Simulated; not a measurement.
# Single-point calculation of BeH$_{2}$

System: BeH$_{2}$ (beryllium dihydride).
Method: B3LYP/cc-pVDZ, UKS.

A bond length was changed on purpose from its optimised value.

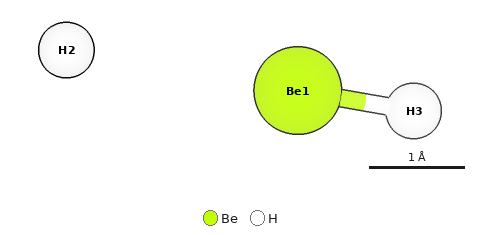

Figure 1. The structure as given in the input (ball-and-stick view, seen at a tilt; atoms are numbered from 1 in the order of the input). Sticks mark near contacts.

### Key numbers

- outcome: converged
- total energy: −15.802445 hartree
- basis functions: 24
- ⟨S²⟩: 0.098
- SCF solution under orbital rotations: stable
- hardware: 1 thread of Arm Neoverse V1, 24 GiB of memory available, shared host
- wall time: 1.7 s
- peak memory: 0.094 GiB

### Notes

⟨S²⟩ is 0.10 against 0.00 for a pure state: the solution is spin-contaminated.

### Input file
```yaml
basis:
  gaussian:
    orbitals: cc-pVDZ
crystal:
  periodic: [false, false, false]
  atoms:
    - {symbol: Be, position_ang: [-0.709398, -0.942797, -0.492999]}
    - {symbol: H, position_ang: [0.710620, 0.942160, 0.493580]}
    - {symbol: H, position_ang: [-1.421228, -1.884317, -0.987159]}
magnetization:
  spin_polarized: true
hamiltonian:
  xc: {name: B3LYP}
accuracy: high
```

Command:
```bash
dft run molecule.yaml --threads 1 --pin off --max-ram 2610MiB --events-out events.jsonl --progress --plain --runs-dir runs
```

### Log
```
Functional definition: B3LYP
  name "B3LYP"
  parameter a0 = 0.2
  parameter ax = 0.72
  parameter ac = 0.81
  exchange = (1 - a0 - ax)*slater_x + ax*b88_x + a0*exact_x
  correlation = (1 - ac)*vwn_rpa_c + ac*lyp_c
431 factors; integrals over basis functions are off by at most 3.2e-9 eV
mean field evaluation 1: about -428.7258 eV, gradient 9.6e0 eV
mean field evaluation 2: about -427.0324 eV, gradient 1.2e1 eV
mean field evaluation 4: about -429.9935 eV, gradient 2.6e-1 eV
mean field evaluation 8: about -430.0007 eV, gradient 4.8e-3 eV
mean field evaluation 16: about -430.0007 eV, gradient 2.5e-8 eV
mean field evaluation 32: about -429.8416 eV, gradient 2.1e0 eV
mean field -430.00638953 eV, -15.8024433464 hartree, gradient 1.1e-8 eV, S^2 0.097927; 3 other end points of the search recorded, 0 dependent functions left out
reference -430.00642211 eV, -15.8024445438 hartree; 3, 3 occupied and 21, 21 virtual orbitals, 431 factors
Total energy: -430.00642211 eV, -15.8024445438 hartree
```
